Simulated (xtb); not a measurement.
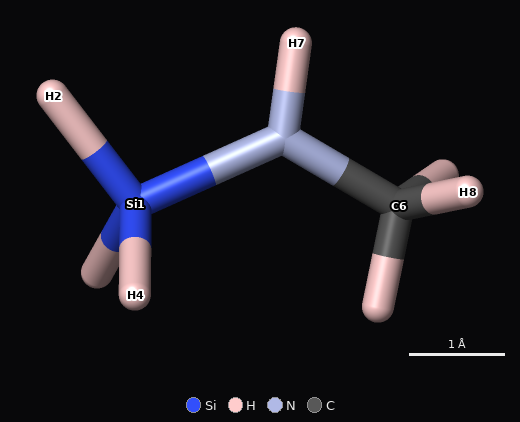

**Figure 1.** The starting structure (stick view, seen at a tilt; atoms are numbered from 1 in the order of the input).

## Geometry relaxation, with input and output: CH7NSi (part 1 of 4)

- system: CH7NSi (SiH3(NHMe)), SMILES [H][Si]([H])([H])NC
- method: GFN1-xTB (xtb 6.7.1)

The geometry comes from this level: GFN2-xTB.

### Input (mol.xyz)
```
10

Si     0.56509     0.97731     0.86524
H      0.50601     0.89932     2.32182
H      1.95263     1.00418     0.38203
H     -0.10620     2.18326     0.36011
N     -0.23916    -0.43623     0.33375
C     -0.47112    -0.81126    -1.03612
H     -0.61776    -1.09854     0.98919
H     -1.54217    -0.87600    -1.25749
H     -0.03203    -0.06227    -1.69082
H     -0.01529    -1.77977    -1.26771
```

### File xcontrol
```
$chrg 0
$spin 0
$end
```

Command:
```bash
xtb mol.xyz --gfn 1 -I xcontrol --ohess vtight > out.txt
```

### What the program printed
```
* xtb version 6.7.1
   ID    Z sym.   atoms
    1   14 Si     1
    2    1 H      2-4, 7-10
    3    7 N      5
    4    6 C      6

           -------------------------------------------------
          |                Calculation Setup                |
           -------------------------------------------------

          program call               : xtb mol.xyz --gfn 1 -I xcontrol --ohess vtight
          coordinate file            : mol.xyz
          omp threads                :                     1

           -------------------------------------------------
          |                 G F N 1 - x T B                 |
           -------------------------------------------------

      * Hamiltonian:
        H0-scaling (s, p, d)           1.850000    2.250000    2.000000
        zeta-weighting                 0.000000
      * Dispersion:
        s8                             2.400000
        a1                             0.630000
        a2                             5.000000
        s9                             0.000000
      * Repulsion:
        kExp                           1.500000
        rExp                           1.000000
      * Coulomb:
        alpha                          2.000000
        third order                    atomic
        anisotropic                    false
      * Halogen bond correction:
        rad-scale                      1.300000
        damping                        0.440000

          ...................................................
          :                      SETUP                      :
          :.................................................:
          :  # basis functions                  32          :
          :  # atomic orbitals                  31          :
          :  # shells                           21          :
          :  # electrons                        20          :
          :  # halogen bonds                     0          :
          :  max. iterations                   250          :
          :  Hamiltonian                  GFN1-xTB          :
          :  restarted?                      false          :
          :  GBSA solvation                  false          :
          :  PC potential                    false          :
          :  electronic temp.          300.0000000     K    :
          :  accuracy                    1.0000000          :
          :  -> integral cutoff          0.2500000E+02      :
          :  -> integral neglect         0.1000000E-07      :
          :  -> SCF convergence          0.1000000E-05 Eh   :
          :  -> wf. convergence          0.2000000E-04 e    :
          :  Broyden damping             0.4000000          :
          :  net charge                          0          :
          :  unpaired electrons                  0          :
          ...................................................

 iter      E             dE          RMSdq      gap      omega  full diag
   1    -11.0673168 -0.110673E+02  0.646E+00    5.19       0.0  T
   2    -11.0941607 -0.268438E-01  0.388E+00    5.99       1.0  T
   3    -11.0941922 -0.315312E-04  0.717E-01    5.76       1.0  T
   4    -11.0960141 -0.182194E-02  0.161E-01    5.99       1.0  T
   5    -11.0961151 -0.100971E-03  0.124E-02    5.93       2.5  T
   6    -11.0961159 -0.769058E-06  0.431E-03    5.93       7.3  T
   7    -11.0961160 -0.741755E-07  0.790E-04    5.93      40.0  T
   8    -11.0961160 -0.142554E-08  0.370E-04    5.93      85.5  T
   9    -11.0961160 -0.876224E-09  0.178E-05    5.93    1779.8  T
  10    -11.0961160 -0.371259E-12  0.740E-06    5.93    4272.4  T

   *** convergence criteria satisfied after 10 iterations ***

         #    Occupation            Energy/Eh            Energy/eV
      -------------------------------------------------------------
         1        2.0000           -0.7482986             -20.3622
       ...           ...                  ...                  ...
         4        2.0000           -0.5515681             -15.0089
         5        2.0000           -0.5365358             -14.5999
         6        2.0000           -0.5141568             -13.9909
         7        2.0000           -0.4712846             -12.8243
         8        2.0000           -0.4587883             -12.4843
         9        2.0000           -0.4563872             -12.4189
        10        2.0000           -0.4027904             -10.9605 (HOMO)
        11                         -0.1849588              -5.0330 (LUMO)
        12                         -0.1583018              -4.3076
        13                         -0.1469606              -3.9990
        14                         -0.1289153              -3.5080
        15                         -0.0976977              -2.6585
       ...                                ...                  ...
        31                          1.3866622              37.7330
      -------------------------------------------------------------
                  HL-Gap            0.2178316 Eh            5.9275 eV
             Fermi-level           -0.2938746 Eh           -7.9967 eV

 SCC (total)                   0 d,  0 h,  0 min,  0.006 sec
 SCC setup                      ...        0 min,  0.000 sec (  1.020%)
 Dispersion                     ...        0 min,  0.000 sec (  0.419%)
 classical contributions        ...        0 min,  0.000 sec (  0.204%)
 integral evaluation            ...        0 min,  0.002 sec ( 25.722%)
 iterations                     ...        0 min,  0.002 sec ( 25.180%)
 molecular gradient             ...        0 min,  0.003 sec ( 45.977%)
 printout                       ...        0 min,  0.000 sec (  1.358%)

         :::::::::::::::::::::::::::::::::::::::::::::::::::::
         ::                     SUMMARY                     ::
         :::::::::::::::::::::::::::::::::::::::::::::::::::::
         :: total energy             -10.976788639048 Eh    ::
         :: gradient norm              0.031449526314 Eh/a0 ::
         :: HOMO-LUMO gap              5.927498873792 eV    ::
         ::.................................................::
         :: SCC energy               -11.096115954489 Eh    ::
         :: -> electrostatic           0.017818974152 Eh    ::
         :: repulsion energy           0.121929931267 Eh    ::
         :: dispersion energy         -0.002602615826 Eh    ::
         :: halogen bond corr.         0.000000000000 Eh    ::
         :: add. restraining           0.000000000000 Eh    ::
         :: total charge               0.000000000000 e     ::
         :::::::::::::::::::::::::::::::::::::::::::::::::::::

      -----------------------------------------------------------
     |                   =====================                   |
     |                        A N C O P T                        |
     |                   =====================                   |
     |               Approximate Normal Coordinate               |
     |                Rational Function Optimizer                |
      -----------------------------------------------------------
      -----------------------------------------------------------
     |                   =====================                   |
     |                        A N C O P T                        |
     |                   =====================                   |
     |               Approximate Normal Coordinate               |
     |                Rational Function Optimizer                |
      -----------------------------------------------------------

          ...................................................
          :                      SETUP                      :
          :.................................................:
          :   optimization level         verytight          :
          :   max. optcycles                   200          :
          :   ANC micro-cycles                  20          :
          :   degrees of freedom                24          :
          :.................................................:
          :   RF solver                   davidson          :
          :   write xtbopt.log                true          :
          :   linear?                        false          :
          :   energy convergence         0.1000000E-06 Eh   :
          :   grad. convergence          0.2000000E-03 Eh/α :
          :   maxmium RF displ.          1.0000000          :
          :   Hlow (freq-cutoff)         0.1000000E-01      :
          :   Hmax (freq-cutoff)         5.0000000          :
          :   S6 in model hess.         20.0000000          :
          ...................................................

generating ANC from exact Hessian ...
Using Lindh-Hessian (1995)
 Shifting diagonal of input Hessian by    5.7115072069743164E-003
 Lowest  eigenvalues of input Hessian
    0.000000    0.000000    0.000000    0.000000    0.000000    0.000000
    0.010000    0.015457    0.018510    0.027240    0.028243    0.033102
    0.038706    0.054756    0.057906    0.088235    0.114516    0.125889
 Highest eigenvalues
    0.657244    0.828412    1.106881    1.135875    1.477194    1.664029

........................................................................
.............................. CYCLE    1 ..............................
........................................................................

 iter      E             dE          RMSdq      gap      omega  full diag
   1    -11.0961160 -0.110961E+02  0.139E-06    5.93       0.0  T
   2    -11.0961160 -0.177636E-14  0.650E-07    5.93   48636.6  T
   3    -11.0961160 -0.888178E-14  0.243E-07    5.93  100000.0  T
     SCC iter.                  ...        0 min,  0.001 sec
     gradient                   ...        0 min,  0.003 sec
 * total energy  :   -10.9767886 Eh     change       -0.3606004E-12 Eh
   gradient norm :     0.0314495 Eh/α   predicted     0.0000000E+00 (-100.00%)
   displ. norm   :     0.1060639 α      lambda       -0.1514237E-02
   maximum displ.:     0.0591365 α      in ANC's #3, #5, #6, ...

........................................................................
.............................. CYCLE    2 ..............................
........................................................................

 iter      E             dE          RMSdq      gap      omega  full diag
   1    -11.0960512 -0.110961E+02  0.433E-02    5.96       0.0  T
   2    -11.0960545 -0.332530E-05  0.232E-02    5.96       1.4  T
   3    -11.0960546 -0.164734E-06  0.625E-03    5.96       5.1  T
   4    -11.0960547 -0.276310E-07  0.239E-03    5.96      13.2  T
   5    -11.0960547 -0.267452E-08  0.528E-04    5.96      59.9  T
   6    -11.0960547 -0.168853E-09  0.531E-05    5.96     595.2  T
   7    -11.0960547 -0.632561E-11  0.114E-05    5.96    2766.5  T
     SCC iter.                  ...        0 min,  0.001 sec
     gradient                   ...        0 min,  0.003 sec
 * total energy  :   -10.9778428 Eh     change       -0.1054162E-02 Eh
   gradient norm :     0.0146597 Eh/α   predicted    -0.7656341E-03 ( -27.37%)
   displ. norm   :     0.0791077 α      lambda       -0.5207406E-03
   maximum displ.:     0.0494623 α      in ANC's #3, #8, #17, ...

........................................................................
.............................. CYCLE    3 ..............................
........................................................................

 iter      E             dE          RMSdq      gap      omega  full diag
   1    -11.0962278 -0.110962E+02  0.277E-02    5.97       0.0  T
   2    -11.0962308 -0.300749E-05  0.146E-02    5.96       2.2  T
   3    -11.0962309 -0.106557E-06  0.587E-03    5.96       5.4  T
   4    -11.0962309 -0.909544E-08  0.194E-03    5.96      16.3  T
   5    -11.0962309 -0.171054E-08  0.329E-04    5.96      96.2  T
   6    -11.0962309 -0.904077E-10  0.336E-05    5.96     941.5  T
   7    -11.0962309 -0.266986E-11  0.694E-06    5.96    4557.4  T
     SCC iter.                  ...        0 min,  0.001 sec
     gradient                   ...        0 min,  0.003 sec
 * total energy  :   -10.9781352 Eh     change       -0.2923660E-03 Eh
   gradient norm :     0.0039680 Eh/α   predicted    -0.2620008E-03 ( -10.39%)
   displ. norm   :     0.0244638 α      lambda       -0.3916514E-04
   maximum displ.:     0.0162881 α      in ANC's #3, #10, #8, ...

........................................................................
.............................. CYCLE    4 ..............................
........................................................................

 iter      E             dE          RMSdq      gap      omega  full diag
   1    -11.0963786 -0.110964E+02  0.575E-03    5.97       0.0  T
   2    -11.0963787 -0.913088E-07  0.197E-03    5.97      16.0  T
   3    -11.0963787 -0.445496E-08  0.684E-04    5.97      46.2  T
   4    -11.0963787 -0.847145E-10  0.153E-04    5.97     206.3  T
   5    -11.0963787 -0.143299E-10  0.230E-05    5.97    1375.5  T
     SCC iter.                  ...        0 min,  0.001 sec
     gradient                   ...        0 min,  0.003 sec
 * total energy  :   -10.9781617 Eh     change       -0.2658179E-04 Eh
   gradient norm :     0.0018045 Eh/α   predicted    -0.1959283E-04 ( -26.29%)
   displ. norm   :     0.0218045 α      lambda       -0.1201674E-04
   maximum displ.:     0.0113668 α      in ANC's #3, #10, #15, ...

........................................................................
.............................. CYCLE    5 ..............................
........................................................................

 iter      E             dE          RMSdq      gap      omega  full diag
   1    -11.0966023 -0.110966E+02  0.603E-03    5.97       0.0  T
   2    -11.0966024 -0.109687E-06  0.242E-03    5.97      13.1  T
   3    -11.0966024 -0.661001E-08  0.528E-04    5.97      59.9  T
   4    -11.0966024 -0.532092E-09  0.132E-04    5.97     238.8  T
   5    -11.0966024 -0.106795E-10  0.498E-05    5.97     635.0  T
     SCC iter.                  ...        0 min,  0.001 sec
     gradient                   ...        0 min,  0.003 sec
 * total energy  :   -10.9781677 Eh     change       -0.5976252E-05 Eh
   gradient norm :     0.0008394 Eh/α   predicted    -0.6008567E-05 (   0.54%)
   displ. norm   :     0.0069085 α      lambda       -0.1535607E-05
   maximum displ.:     0.0051369 α      in ANC's #3, #15, #8, ...
```

Timing: the xtb run behind this (10 atoms in its input) took 0.42 s (wall time) on one thread of Intel Xeon Platinum 8375C (Ice Lake). The host was shared with other jobs.
